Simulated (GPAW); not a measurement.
## Property calculation, with input and output: CH3PSi

System: CH3PSi.
Method: PBE/real-space grid, scalar-relativistic datasets (GPAW 26.7.0).

The geometry comes from this level: GFN2-xTB.

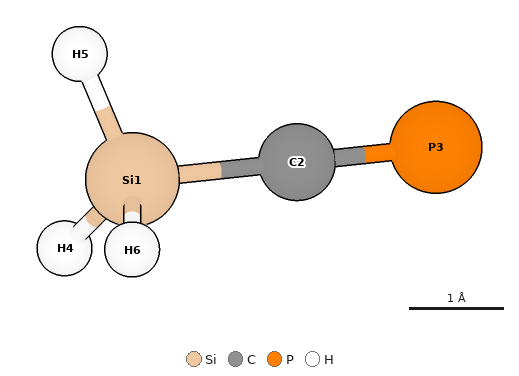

The structure as given in the input (ball-and-stick view, seen at a tilt; atoms are numbered from 1 in the order of the input). Bond lengths as drawn: C–P 1.56 Å, C–Si 1.85 Å and H–Si 1.47 Å.

Input file (mol_sp.py):
```python
import numpy as np
from ase.io import read
from ase.units import Debye
from gpaw import GPAW

atoms = read('mol.xyz')
atoms.center(vacuum=4.5)

calc = GPAW(mode='fd', xc='PBE', maxiter=150, h=0.18, txt='-')
atoms.calc = calc

energy = atoms.get_potential_energy()
print(f'Energy: {energy:.5f} eV')
forces = atoms.get_forces()
print('Forces (eV/Ang)')
for symbol, f in zip(atoms.symbols, forces):
    print(f'{symbol:2} {f[0]:9.4f} {f[1]:9.4f} {f[2]:9.4f}')
dipole = atoms.get_dipole_moment() / Debye
print(f'Dipole: {np.linalg.norm(dipole):.3f} D')
homo, lumo = calc.get_homo_lumo()
print(f'HOMO = {homo:.3f} eV')
print(f'LUMO: {lumo:.3f} eV')
print(f'Gap: {lumo - homo:.3f} eV')
```

File mol.xyz:
```
6

Si    -0.390150     0.455330    -0.249090
C      0.719980    -0.840150     0.459520
P      1.658490    -1.935110     1.057730
H     -1.575110    -0.211890    -0.794360
H      0.346350     1.156750    -1.303760
H     -0.759570     1.375070     0.829960
```

Machine: 1 thread of Intel Xeon @ 2.50GHz (Skylake/Cascade Lake), 12 GiB of memory available, shared host.

Launched with:
```bash
python mol_sp.py > mol_sp.log
```

What the program printed:
```
__  _  _
 | _ |_)|_||  |
 |__||  | ||/\| - 26.7.0

units:  Angstrom and eV
cores:  1
OpenMP: False

Versions:
  Python: 3.12.14
  ASE:    3.29.0
  Numpy:  2.5.5
  Scipy:  1.18.1
  Libxc:  7.0.0

        _gpaw.cpython-312-x86_64-linux-gnu.so

Input parameters:
  mode=FD(),
  h=0.18,
  maxiter=150,
  xc=XC(name='PBE')

Diagonalizing LCAO Hamiltonian
Converting LCAO to fd mode
         .-----------------------------.
        /|                             |
       / |                             |
      /  |                             |
     /   |                             |
    /    |                             |
   /     |                             |
  /      |                             |
 *       |                             |
 |       |         H                   |
 |       |                             |
 |       |         SiC P               |
 |       |      H     H                |
 |       |                             |
 |       .-----------------------------.
 |      /                             /
 |     /                             /
 |    /                             /
 |   /                             /
 |  /                             /
 | /                             /
 |/                             /
 *-----------------------------*

Atoms  # Å, Bohr magnetons
|   | symbol |        x |        y |        z |    initial magnetic moments |
|---|--------|----------|----------|----------|-----------------------------|
| 0 |     Si | 5.684960 | 6.890440 | 5.554670 | ( 0.0000,  0.0000,  0.0000) |
| 1 |      C | 6.795090 | 5.594960 | 6.263280 | ( 0.0000,  0.0000,  0.0000) |
| 2 |      P | 7.733600 | 4.500000 | 6.861490 | ( 0.0000,  0.0000,  0.0000) |
| 3 |      H | 4.500000 | 6.223220 | 5.009400 | ( 0.0000,  0.0000,  0.0000) |
| 4 |      H | 6.421460 | 7.591860 | 4.500000 | ( 0.0000,  0.0000,  0.0000) |
| 5 |      H | 5.315540 | 7.810180 | 6.633720 | ( 0.0000,  0.0000,  0.0000) |

Unit cell  # Å
| periodic |         x |         y |         z |   lengths |    angles |
|----------|-----------|-----------|-----------|-----------|-----------|
|       no | 12.233600 |  0.000000 |  0.000000 | 12.233600 | 90.000000 |
|       no |  0.000000 | 12.310180 |  0.000000 | 12.310180 | 90.000000 |
|       no |  0.000000 |  0.000000 | 11.361490 | 11.361490 | 90.000000 |

Number of symmetries: 1
Symmetry operations  # r_c * U_cc + t_c -> r_c
|   | kind |            matrix            |
|---|------|------------------------------|
| 0 |  E   |  1, 0, 0,  0, 1, 0,  0, 0, 1 |

BZ-sampling:
  Number of BZ points: 1
  Number of IBZ points: 1

  Monkhorst-Pack size: [1, 1, 1]
  Monkhorst-Pack shift: [0, 0, 0]

K-points  # in reciprocal-cell coordinates
|   |                                coordinates |     weight |
|---|--------------------------------------------|------------|
| 0 | (  0.00000000,   0.00000000,   0.00000000) | 1.00000000 |

Uniform wave function grid shape: (np.int64(67), np.int64(67), np.int64(63))
Spin-components: 1 (collinear spins)
Bands:           14
Projectors:      24
Spin-degeneracy: 2
Datatype:        float64

  Storage: CPU
  Wave functions: 31_674_384 bytes (31_674_384 per core)

Parallelization:
  kpt:    1
  domain: 1
  band:   1

Density:
  Valence electrons: 16.0
  Components: 1
  Grid points: [68 68 64]
  Charge: 0.0  # |e|

Potential:
  Grid points: [68 68 64]

species:
  Si:
    name:    Silicon
    Z:       14.0
    valence: 4
    core:    10
    charge:  0.0  # [|e|]
    file:    Si.PBE.gz
    compensation charges:
      type: gauss
      rc: 0.33  # [Å]
      lmax: 2
    cutoffs:
      filter: 1.86  # [Å]
      core: 2.06  # [Å]
    projectors
    | kind |    occ | energy [eV] | rcut [Å] |
    |------|--------|-------------|----------|
    |   3s |  2.000 |     -10.812 |    1.058 |
    |   3p |  2.000 |      -4.081 |    1.058 |
    |    s |        |      16.399 |    1.058 |
    |    p |        |      23.130 |    1.058 |
    |    d |        |       0.000 |    1.058 |

    Using partial waves for Si as LCAO basis

  C:
    name:    Carbon
    Z:       6.0
    valence: 4
    core:    2
    charge:  0.0  # [|e|]
    file:    C.PBE.gz
    compensation charges:
      type: gauss
      rc: 0.20  # [Å]
      lmax: 2
    cutoffs:
      filter: 1.14  # [Å]
      core: 1.14  # [Å]
    projectors
    | kind |    occ | energy [eV] | rcut [Å] |
    |------|--------|-------------|----------|
    |   2s |  2.000 |     -13.751 |    0.635 |
    |   2p |  2.000 |      -5.284 |    0.635 |
    |    s |        |      13.461 |    0.635 |
    |    p |        |      21.927 |    0.635 |
    |    d |        |       0.000 |    0.635 |

    Using partial waves for C as LCAO basis

  P:
    name:    Phosphorus
    Z:       15.0
    valence: 5
    core:    10
    charge:  0.0  # [|e|]
    file:    P.PBE.gz
    compensation charges:
      type: gauss
      rc: 0.30  # [Å]
      lmax: 2
    cutoffs:
      filter: 1.69  # [Å]
      core: 1.81  # [Å]
    projectors
    | kind |    occ | energy [eV] | rcut [Å] |
    |------|--------|-------------|----------|
    |   3s |  2.000 |     -13.968 |    0.953 |
    |   3p |  3.000 |      -5.506 |    0.953 |
    |    s |        |      13.244 |    0.953 |
    |    p |        |      21.705 |    0.953 |
    |    d |        |       0.000 |    0.953 |

    Using partial waves for P as LCAO basis

  H:
    name:    Hydrogen
    Z:       1.0
    valence: 1
    core:    0
    charge:  0.0  # [|e|]
    file:    H.PBE.gz
    compensation charges:
      type: gauss
      rc: 0.15  # [Å]
      lmax: 2
    cutoffs:
      filter: 0.85  # [Å]
      core: 0.53  # [Å]
    projectors
    | kind |    occ | energy [eV] | rcut [Å] |
    |------|--------|-------------|----------|
    |   1s |  1.000 |      -6.494 |    0.476 |
    |    s |        |      20.717 |    0.476 |
    |    p |        |       0.000 |    0.476 |

    Using partial waves for H as LCAO basis

Reference energy: -18254.356511  # eV

eigensolver:
  PPCG
  Converge bands: occupied
  niter=2

density mixing:
  MSR1-Mixer
  Pratt-step length: 0.05
  Maximum mixing coefficient: 0.75
  Old densities: 10
  SVD Regularization: 0.005
  Good broyden scale: 1.0
  Trust region scale: 1.0
  Backstep threshold: 4.0
  History deletion threshold: 6.0
  Fourier metric: weight=20.0, sigma=0.015

occupation numbers:
  # Zero width

FastPoissonSolver using
    Stencil: 6*3+1=19 point O(h^6) finite-difference Laplacian
    FFT axes: []
    FST axes: [np.int64(2), np.int64(0), np.int64(1)]

xc functional:
  name: PBE with 2 nearest neighbor stencil
interpolation: tri-quintic # 5. degree polynomial

Initialization done in: 4.675 s

convergence criteria:
- Maximum [total energy] change in last 3 cyles: 0.0005 eV / valence electron
- Maximum integral of absolute [dens]ity change: 0.0001 electrons / valence electron
- Maximum integral of absolute [eigenst]ate change: 4e-08 eV^2 / valence electron
maximum number of iterations: 150

SCF iterations
|iter     |     time |      energy | eigst |  dens |
|---------|----------|-------------|-------|-------|
|iter:   1| 00:00:06 |  -30.963042 | +1.15 |       |
|iter:   2| 00:00:09 |  -30.127216 | +0.04 | -0.54 |
|iter:   3| 00:00:11 |  -27.832164 | +0.45 | -0.60 |
|iter:   4| 00:00:14 |  -27.758871 | -0.16 | -1.10 |
|iter:   5| 00:00:16 |  -27.712156 | -0.86 | -1.36 |
|iter:   6| 00:00:18 |  -27.709373 | -1.58 | -1.90 |
|iter:   7| 00:00:21 |  -27.709850c| -2.45 | -2.41 |
|iter:   8| 00:00:23 |  -27.709889c| -3.12 | -2.84 |
|iter:   9| 00:00:26 |  -27.709870c| -4.10 | -3.23 |
|iter:  10| 00:00:28 |  -27.709871c| -4.43 | -3.90 |
|iter:  11| 00:00:31 |  -27.709870c| -5.51 | -4.16c|
|iter:  12| 00:00:33 |  -27.709870c| -6.02 | -4.75c|
|iter:  13| 00:00:36 |  -27.709870c| -6.98 | -5.08c|
|iter:  14| 00:00:39 |  -27.709870c| -7.49c| -5.37c|

Converged in 14 steps
SCF loop duration: 33.747 s (2.411 s/step)
Energy contributions relative to reference atoms: (reference = -18254.356511)

Energy contributions:
  Kinetic:          33.702043
  Coulomb:         -36.379672
  Zero:              0.029414
  External:          0.000000
  Xc:              -25.061655
  Entropy:           0.000000
  Spinorbit:         0.000000
  ----------------------------
  Free energy:     -27.709870
  Extrapolated:    -27.709870

dipole moment: (-0.050728, 0.059394, -0.032805)  # |e|*Ang

Fermi level: -4.791
Eigenvalues  # (at kpt = [0.000, 0.000, 0.000])
| band index |      eig [eV] | occ [0-2] |
|------------|---------------|-----------|
|          0 |       -17.555 |     2.000 |
|          1 |       -14.197 |     2.000 |
|          2 |       -10.930 |     2.000 |
|          3 |        -8.982 |     2.000 |
|          4 |        -8.981 |     2.000 |
|          5 |        -8.205 |     2.000 |
|          6 |        -6.897 |     2.000 |
|          7 |        -6.896 |     2.000 |
|          8 |        -2.685 |     0.000 |
|          9 |        -2.684 |     0.000 |
|         10 |        -0.515 |     0.000 |
|         11 |        -0.195 |     0.000 |
|         12 |         0.375 |     0.000 |
|         13 |         0.386 |     0.000 |

Gap: 4.212 eV
Transition (v -> c):
  (s=0, k=0, n=7, [0.00, 0.00, 0.00]) -> (s=0, k=0, n=8, [0.00, 0.00, 0.00])
No difference between direct/indirect transitions
vacuum-level: 0.000  # V
Energy: -27.70987 eV

Forces  # eV/Ang
|        x |        y |        z |
|----------|----------|----------|
|  0.46549 | -0.54361 |  0.29889 |  # Si   0
|  0.02638 | -0.02341 |  0.01111 |  # C    1
| -0.04072 |  0.05137 | -0.03084 |  # P    2
| -0.46410 | -0.16286 | -0.22679 |  # H    3
|  0.19369 |  0.30724 | -0.39991 |  # H    4
| -0.18745 |  0.38498 |  0.32634 |  # H    5

Force computation time: 0.112  # s
Forces (eV/Ang)
Si    0.4655   -0.5436    0.2989
C     0.0264   -0.0234    0.0111
P    -0.0407    0.0514   -0.0308
H    -0.4641   -0.1629   -0.2268
H     0.1937    0.3072   -0.3999
H    -0.1875    0.3850    0.3263
Dipole: 0.407 D
HOMO = -6.896 eV
LUMO: -2.685 eV
Gap: 4.212 eV
```

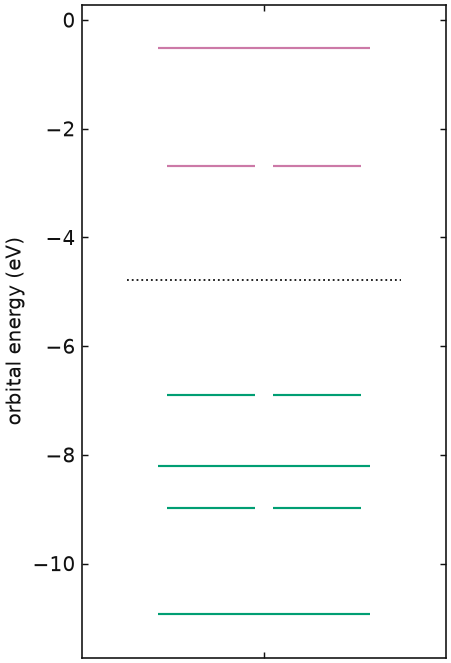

Orbital energies near the frontier; the dotted line parts filled from empty levels, and levels within 0.02 eV of each other stand side by side. Highest filled −6.90 eV, lowest empty −2.68 eV, 4.22 eV apart.

Summary:

```json
{"quantity": "outcome", "value": "converged"}
{"quantity": "energy relative to the program's reference atoms", "value": "−27.7099 eV"}
{"quantity": "largest force", "value": "0.776 eV/Å"}
{"quantity": "HOMO", "value": "−6.90 eV"}
{"quantity": "LUMO", "value": "−2.68 eV"}
{"quantity": "dipole moment", "value": "0.41 D"}
{"quantity": "wall time", "value": "40 s"}
{"quantity": "peak memory", "value": "0.72 GiB"}
```
